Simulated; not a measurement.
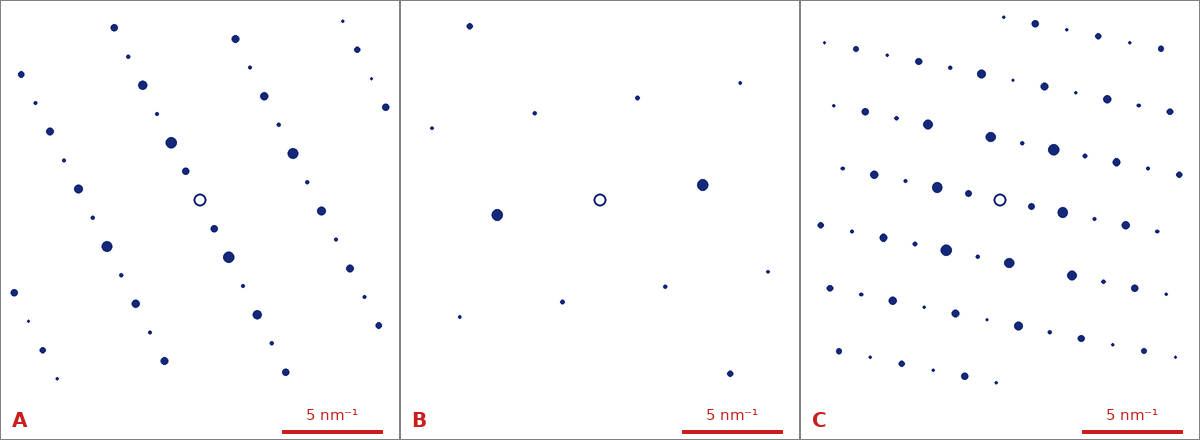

Computed electron diffraction patterns, 120 kV, single scattering only, B = 0.5 Å².

All three come from AcTlO2, space group R-3m (No. 166), a = 3.85 Å, c = 18.72 Å (hexagonal axes). Structure: the end point of a relaxation at fixed volume with DFT PBEsol, scalar-relativistic, plane waves, PAW; the starting structure was generated, so it need not be a known form of this composition.

Assign the zone axes [100], [121], [210] to A, B and C.

A is [210]: rectangular net of 0 0 3 at d = 6.24 Å and 1 -2 0 at d = 1.93 Å, at 90.0°. B is [121]: centred rectangular net of 2 -1 0 at d = 1.93 Å and 1 1 -3 (weak) at d = 1.84 Å, at 61.5°. C is [100]: oblique net of 0 0 3 at d = 6.24 Å and 0 -1 1 (weak) at d = 3.28 Å, at 79.9°.

Time and hardware: a run of the PBEsol fixed-volume relaxation behind this (4 atoms in its input) took 9.8 s of wall time on 4 threads of Arm Neoverse V1, with a peak memory of 0.7 GiB. The host was shared, so the time is rough. The program was a development build.
